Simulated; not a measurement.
**H₂ on a two-dimensional sheet of Ge of the honeycomb type: a line through a two-coordinate scan**

One line of a two-coordinate grid on H₂ on a two-dimensional sheet of Ge of the honeycomb type (8 atoms of substrate and one adsorbate in a 2 × 2 cell): height of the H2 axis above the plane of Ge1 is varied, at distance H9-H10 = 0.650 Å.

Program: an electronic-structure code. Level of theory: DFT PBE+D3(BJ), scalar-relativistic, plane waves, PAW. These are calculated values, not measurements.

7 further runs of the same task are left out: 7 set aside as unsound or not needed. Runs told in other sessions of the task aren't counted.

## (1) The structure to begin with

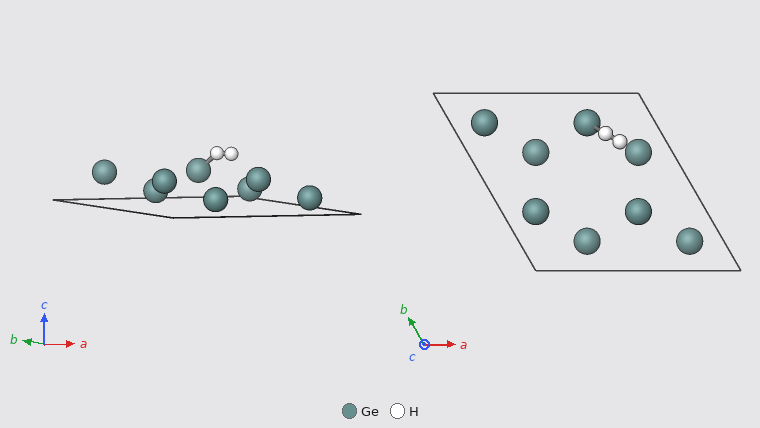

The starting structure, seen from the side (left, normal up) and from above (right) (germanium teal, hydrogen white; 1×1 surface cells, with atoms on the cell's edges repeated; the outline under the slab is one cell, and the vacuum is left out).

Coordinates:

```
Ge H
1.0
     8.04538    0.00000    0.00000
    -4.02269    6.96750    0.00000
     0.00000    0.00000   18.68426
Ge H
8 2
Direct
  0.16667 0.33333 0.25071
  0.16667 0.83333 0.25071
  0.66667 0.33333 0.25071
  0.66667 0.83333 0.25071
  0.33333 0.16667 0.21408
  0.33333 0.66667 0.21408
  0.83333 0.16667 0.21408
  0.83333 0.66667 0.21408
  0.72668 0.77332 0.29192
  0.77332 0.72668 0.29192
```

This is the geometry of the first run shown, built on a cell relaxed beforehand with the same method.

## (2) The scan

Atoms count from 1 in the order of the input.

H2 lies flat over one site of a rigid substrate while its bond length and height are varied.

First coordinate, distance H9-H10: 8 values from 0.650 to 2.650 Å. Second coordinate, height of the H2 axis above the plane of Ge1: 9 values from 0.45 to 3.60 Å.

Nothing else is relaxed. Points are written as (first, second).

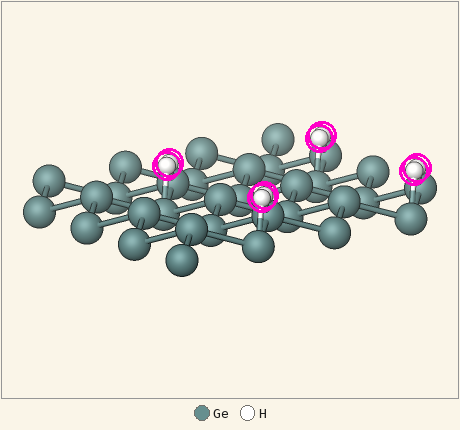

The geometry at (0.650 Å, 0.77 Å). Rings mark the moved atoms.

## (3) Grid point (0.650 Å, 0.77 Å)

The cell repeats along c, and a dipole correction in the vacuum removes the field between the copies.

Contents of input.yaml:

```yaml
crystal:
  lattice:
    - [8.045379068, 0.0, 0.0]
    - [-4.022689534, 6.967502656, 0.0]
    - [0.0, 0.0, 18.6842610241]
  atoms:
    - { symbol: Ge, position: [0.1666666667, 0.3333333333, 0.2507062505] }
    - { symbol: Ge, position: [0.1666666667, 0.8333333333, 0.2507062505] }
    - { symbol: Ge, position: [0.6666666667, 0.3333333333, 0.2507062505] }
    - { symbol: Ge, position: [0.6666666667, 0.8333333333, 0.2507062505] }
    - { symbol: Ge, position: [0.3333333333, 0.1666666667, 0.2140839284] }
    - { symbol: Ge, position: [0.3333333333, 0.6666666667, 0.2140839284] }
    - { symbol: Ge, position: [0.8333333333, 0.1666666667, 0.2140839284] }
    - { symbol: Ge, position: [0.8333333333, 0.6666666667, 0.2140839284] }
    - { symbol: H, position: [0.7266774398, 0.7733225602, 0.2919174067] }
    - { symbol: H, position: [0.7733225602, 0.7266774398, 0.2919174067] }
basis:
  ecutwfc: 420
kpoints:
  mp_grid: { grid: [6, 6, 1] }
hamiltonian:
  xc: pbe
  pseudopotentials: { kind: paw, paw: { folder: soft_1 } }
  dispersion: d3bj
scf:
  occupations: { method: gaussian, width: 0.1 }
output:
  forces: true
  eigenvalues: true
efield:
  axis: 3
  dipole_correction: true
  ramp_width: 0.04
```

The run is started by

```bash
> dft run input.yaml --threads 2 --pin off --max-ram 6144MiB --backend cpu --events-out ev --progress --plain --runs-dir out
```

Standard output, cut to the lines that bear on the results:

```text
Warning: RAYON_NUM_THREADS=2 ignored (pool sized by the plan → 2); use --threads N
[...]
Pseudopotentials: kind: paw
Pseudopotential: Ge, paw, valence charge 14, recommended cutoff 420 eV (normal), <dir>
Pseudopotential: H, paw, valence charge 1, recommended cutoff 420 eV (normal), <dir>
Functional definition: PBE
[...]
Crystal: 10 atoms, lattice volume = 1047.369 Å³
Basis set: ecut = 420 eV, 20493 PW (Γ), exchange–correlation on 108×108×250 points (8 copies of the dense FFT grid, shifted against one another)
Bands: 69, of which v1, the nominal top of the filled ones, is band 57 counted from 1 (56 counted from 0)
Symmetry: 2 space group operations
Space group: Cm (ITA 8), of the structure as read, at distance tolerance 1.0e-4 Å
k-points: 13 of 36 (time reversal used)
[...]
SCF iter   1: F=—  HF=-34382.962221 eV  |F-HF|=—  |Δ(HF+E_count)|=         —  Δρ=2.32e-2  dr2=5.41e0  ethr=3.10e-3  p=0.000 e·Å  D=3.19e-7 V/Å  ΔV_dip=-0.00 eV  dr2_dipole=3.54e-4  V_vac-E_F(+/−)=5.67/5.67 eV  ⟨swp⟩=8.5  Hψ=4456  notcnv=0  defer=5
[...]
SCF iter   9: F=-34381.524167 eV  HF=-34381.524166 eV  |F-HF|=5.33e-7  |Δ(HF+E_count)|=   2.32e-6  Δρ=3.05e-6  dr2=9.68e-8  ethr=8.77e-11  p=0.105 e·Å  D=1.81e-2 V/Å  ΔV_dip=-0.34 eV  dr2_dipole=6.97e-10  V_vac-E_F(+/−)=4.14/4.48 eV  ⟨swp⟩=16.0  Hψ=5088  notcnv=0
[...]
SCF converged after 9 iterations
Free energy (F): -34381.524167 eV
[...]
E sigma→0 (E₀):  -34381.516647 eV
Entropy (-TS):   -0.015041 eV (-1.504 meV/atom)
Fermi energy:    -2.064490 eV
Dipole field:    D = 0.018089 V/Å  (p = 0.104701 e·Å, saw-weighted, corrected)
Work function:   Φ+ = 4.1398 eV   Φ− = 4.4777 eV
Levels:          The Fermi level and band energies are counted from a zero that moves with the ramp; work functions are not
[...]
--- Forces (eV/Å), atoms counted from 1 ---
  atom   1  Ge     0.03144467    -0.01815459     0.21901631
  atom   2  Ge     0.17054809     0.15053162     0.24136105
  atom   3  Ge    -0.04509016    -0.22296479     0.24136105
  atom   4  Ge   -13.09512787     7.56047560   -12.86420952
  atom   5  Ge    -0.01901580     0.01097878    -0.24798595
  atom   6  Ge    -0.39449891    -0.39779602    -0.37979547
  atom   7  Ge     0.14725200     0.54054409    -0.37979547
  atom   8  Ge     2.14519792    -1.23853060    -2.78501762
[...]
--- Band table (eV; the first three rows and the last of 13) ---
[...]
```

Run time: 18 s. Hardware: 2 threads of Intel Xeon 6975P-C (Granite Rapids), shared host; peak memory 1.6 GiB.

Read from this run: work function 4.14 eV (top face), 4.48 eV (bottom face); dipole along +c 0.105 e·Å per cell.

## (4) Grid point (0.650 Å, 1.09 Å)

Edit input.yaml of step 3 so:

```diff
@@ -14,4 +14,4 @@
     - { symbol: Ge, position: [0.8333333333, 0.6666666667, 0.2140839284] }
-    - { symbol: H, position: [0.7266774398, 0.7733225602, 0.2919174067] }
-    - { symbol: H, position: [0.7733225602, 0.7266774398, 0.2919174067] }
+    - { symbol: H, position: [0.7266774398, 0.7733225602, 0.309044121] }
+    - { symbol: H, position: [0.7733225602, 0.7266774398, 0.309044121] }
 basis:
@@ -29,2 +29,6 @@
   eigenvalues: true
+  write_density: true
+  write_potential: true
+  elf: true
+  volumetric_format: npy
 efield:
```

The run is started by

```bash
> dft run input.yaml --threads 2 --pin off --max-ram 6144MiB --backend cpu --events-out ev --progress --plain --runs-dir out
```

Standard output, cut to the lines that bear on the results:

```text
Warning: RAYON_NUM_THREADS=2 ignored (pool sized by the plan → 2); use --threads N
[...]
Pseudopotentials: kind: paw
Pseudopotential: Ge, paw, valence charge 14, recommended cutoff 420 eV (normal), <dir>
Pseudopotential: H, paw, valence charge 1, recommended cutoff 420 eV (normal), <dir>
Functional definition: PBE
[...]
Crystal: 10 atoms, lattice volume = 1047.369 Å³
Basis set: ecut = 420 eV, 20493 PW (Γ), exchange–correlation on 108×108×250 points (8 copies of the dense FFT grid, shifted against one another)
Bands: 69, of which v1, the nominal top of the filled ones, is band 57 counted from 1 (56 counted from 0)
Symmetry: 2 space group operations
Space group: Cm (ITA 8), of the structure as read, at distance tolerance 1.0e-4 Å
k-points: 13 of 36 (time reversal used)
[...]
SCF iter   1: F=—  HF=-34386.216163 eV  |F-HF|=—  |Δ(HF+E_count)|=         —  Δρ=2.09e-2  dr2=4.11e0  ethr=3.10e-3  p=-0.000 e·Å  D=-4.53e-7 V/Å  ΔV_dip=0.00 eV  dr2_dipole=2.03e-5  V_vac-E_F(+/−)=5.60/5.60 eV  ⟨swp⟩=9.0  Hψ=3993  notcnv=0  defer=1
[...]
WARN: The input density's exchange-correlation potential varies sharply where the density is thin. Do not read a vacuum level from v_tot or v_xc, or from such a field of the output density. On a cell that repeats whose density bears no net charge and no dipole along the vacuum's axis use [...]
SCF converged after 10 iterations
Free energy (F): -34385.092814 eV
[...]
E sigma→0 (E₀):  -34385.086581 eV
Entropy (-TS):   -0.012467 eV (-1.247 meV/atom)
Fermi energy:    -2.008025 eV
Dipole field:    D = 0.021859 V/Å  (p = 0.126523 e·Å, saw-weighted, corrected)
Work function:   Φ+ = 4.0464 eV   Φ− = 4.4549 eV
Levels:          The Fermi level and band energies are counted from a zero that moves with the ramp; work functions are not
[...]
--- Forces (eV/Å), atoms counted from 1 ---
  atom   1  Ge     0.00430353    -0.00248464     0.18658047
  atom   2  Ge    -0.00718655     0.06355043     0.23599927
  atom   3  Ge    -0.05862956    -0.02555148     0.23599927
  atom   4  Ge    -4.16588448     2.40517452    -5.52038986
  atom   5  Ge    -0.02614348     0.01509395    -0.21112793
  atom   6  Ge    -0.28673034    -0.33967565    -0.30869908
  atom   7  Ge     0.15080257     0.41815359    -0.30869908
  atom   8  Ge     1.38088920    -0.79725675    -1.75237888
[...]
--- Band table (eV; the first three rows and the last of 13) ---
[...]
```

Wall time 27 s (2 threads of Intel Xeon 6975P-C (Granite Rapids), shared host); peak memory 1.6 GiB.

This gives work function 4.05 eV (top face), 4.45 eV (bottom face); dipole along +c 0.127 e·Å per cell.

Axes a, b and c in the maps are those of this run's conventional cell (a, b, c = 13.935, 8.045, 18.684 Å).

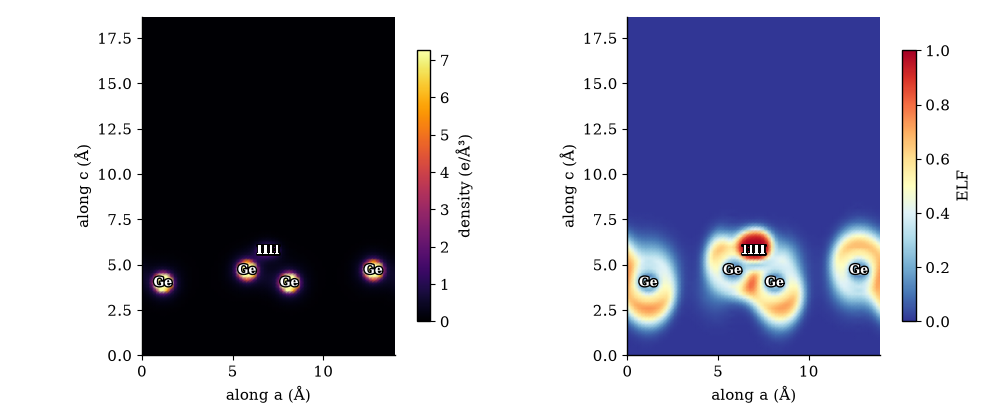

Density (left) and ELF (right) in a lattice plane of the grid's cell (edges 13.94 and 18.68 Å, at 0.250 of the third edge), which holds Ge and H. Only atoms in the plane are labelled; the density scale stops at 7.26 e/Å³. Both are smooth fields of the valence electrons: close to the nuclei they are not physical.

Outside the cores ELF peaks at 1.00 at H; 0.80 between the atoms, 1.3 Å from Ge; 0.79 beside Ge, off the lines to its neighbours, 1.4 Å from Ge.

## (5) The run at (0.650 Å, 1.73 Å)

Edit input.yaml of step 4 so:

```diff
@@ -14,4 +14,4 @@
     - { symbol: Ge, position: [0.8333333333, 0.6666666667, 0.2140839284] }
-    - { symbol: H, position: [0.7266774398, 0.7733225602, 0.309044121] }
-    - { symbol: H, position: [0.7733225602, 0.7266774398, 0.309044121] }
+    - { symbol: H, position: [0.7266774398, 0.7733225602, 0.3432975495] }
+    - { symbol: H, position: [0.7733225602, 0.7266774398, 0.3432975495] }
 basis:
@@ -29,6 +29,2 @@
   eigenvalues: true
-  write_density: true
-  write_potential: true
-  elf: true
-  volumetric_format: npy
 efield:
```

The run is started by

```bash
> dft run input.yaml --threads 2 --pin off --max-ram 6144MiB --backend cpu --events-out ev --progress --plain --runs-dir out
```

Standard output, cut to the lines that bear on the results:

```text
[...]
SCF converged after 10 iterations
Free energy (F): -34387.877537 eV
[...]
E sigma→0 (E₀):  -34387.877428 eV
Entropy (-TS):   -0.000218 eV (-0.022 meV/atom)
Fermi energy:    -2.111397 eV
Dipole field:    D = 0.016892 V/Å  (p = 0.097775 e·Å, saw-weighted, corrected)
Work function:   Φ+ = 4.1942 eV   Φ− = 4.5098 eV
Levels:          The Fermi level and band energies are counted from a zero that moves with the ramp; work functions are not
[...]
--- Forces (eV/Å), atoms counted from 1 ---
  atom   1  Ge    -0.00782690     0.00451887     0.08698028
  atom   2  Ge    -0.11895236    -0.03253164     0.04539126
  atom   3  Ge    -0.03130295     0.11928158     0.04539126
  atom   4  Ge    -0.78909491     0.45558416    -1.59301216
  atom   5  Ge    -0.00990022     0.00571589    -0.02198632
  atom   6  Ge    -0.01552486    -0.06377781    -0.12712065
  atom   7  Ge     0.04747077     0.04533383    -0.12712065
  atom   8  Ge     0.44386390    -0.25626494    -0.75153138
[...]
--- Band table (eV; the first three rows and the last of 13) ---
[...]
```

Wall time 24 s (2 threads of Intel Xeon 6975P-C (Granite Rapids), shared host); peak memory 1.6 GiB.

This gives gap on the mesh 0.37 eV (a mesh can miss band crossings, so it may be none); dipole along +c 0.098 e·Å per cell.

## (6) The run at (0.650 Å, 2.05 Å)

Edit input.yaml of step 5 so:

```diff
@@ -14,4 +14,4 @@
     - { symbol: Ge, position: [0.8333333333, 0.6666666667, 0.2140839284] }
-    - { symbol: H, position: [0.7266774398, 0.7733225602, 0.3432975495] }
-    - { symbol: H, position: [0.7733225602, 0.7266774398, 0.3432975495] }
+    - { symbol: H, position: [0.7266774398, 0.7733225602, 0.3604242638] }
+    - { symbol: H, position: [0.7733225602, 0.7266774398, 0.3604242638] }
 basis:
```

The run is started by

```bash
> dft run input.yaml --threads 2 --pin off --max-ram 6144MiB --backend cpu --events-out ev --progress --plain --runs-dir out
```

Standard output, cut to the lines that bear on the results:

```text
[...]
SCF converged after 10 iterations
Free energy (F): -34388.438913 eV
[...]
E sigma→0 (E₀):  -34388.437495 eV
Entropy (-TS):   -0.002836 eV (-0.284 meV/atom)
Fermi energy:    -2.162328 eV
Dipole field:    D = 0.011267 V/Å  (p = 0.065215 e·Å, saw-weighted, corrected)
Work function:   Φ+ = 4.2949 eV   Φ− = 4.5054 eV
Levels:          The Fermi level and band energies are counted from a zero that moves with the ramp; work functions are not
[...]
--- Forces (eV/Å), atoms counted from 1 ---
  atom   1  Ge    -0.01888250     0.01090182     0.04724039
  atom   2  Ge    -0.08517154    -0.02251243     0.01474089
  atom   3  Ge    -0.02308943     0.08501693     0.01474089
  atom   4  Ge    -0.33534448     0.19361123    -0.76997484
  atom   5  Ge     0.01035171    -0.00597656    -0.00106548
  atom   6  Ge     0.02541838    -0.02129219    -0.05752544
  atom   7  Ge     0.03114877    -0.01136687    -0.05752544
  atom   8  Ge     0.20561253    -0.11871045    -0.39378173
[...]
--- Band table (eV; the first three rows and the last of 13) ---
[...]
```

Run time: 17 s. Hardware: 2 threads of Intel Xeon 6975P-C (Granite Rapids), shared host; peak memory 1.5 GiB.

Read from this run: work function 4.29 eV (top face), 4.51 eV (bottom face); gap on the mesh 0.18 eV, too small against the smearing to count; dipole along +c 0.065 e·Å per cell.

(Part 1 of 2 ends here.)
